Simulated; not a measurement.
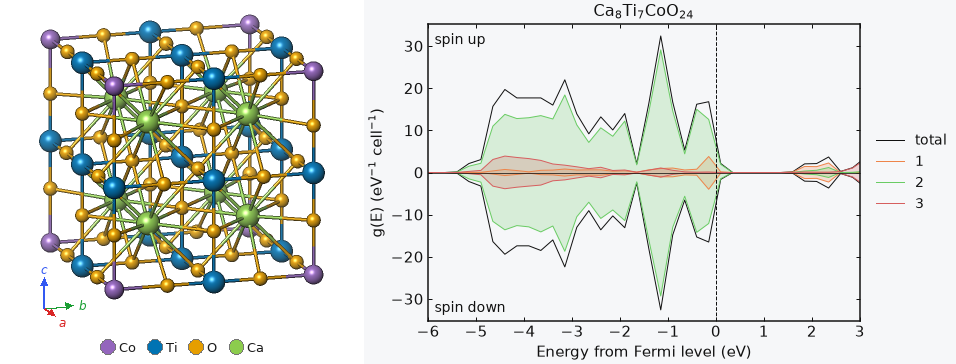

Density of states, beside the structure. Energies are counted from the Fermi level. The partial curves are projected on Löwdin-orthogonalised atomic shells. Spin-down states are drawn negative.

The material is Ca8Ti7CoO24 (defect cell), 40 atoms in the cell; a = 7.66 Å, b = 7.66 Å, c = 7.66 Å, α = 90.00°, β = 90.00°, γ = 90.00°.

Method: DFT with r2SCAN, PAW plane waves, spin-polarised, 3×3×3 k mesh, Fermi-Dirac smearing of 0.016 eV.

### The numbered curves are projections. Which is which? The candidates: Co 3d, O 2p, Ti 3d.

1 is Co 3d; 2 is O 2p; 3 is Ti 3d.

### What is the density of states at the Fermi level?

It is a metal. The density of states at the Fermi level isn't well fixed here: it changes fast, and within 0.3 eV it runs from 0.76 to 33 per eV and cell.

Some starting moments didn't survive the run.

The run behind this (40 atoms in its input) took 4.3 min of wall time on 4 threads (processor not recorded). The program was a development build.
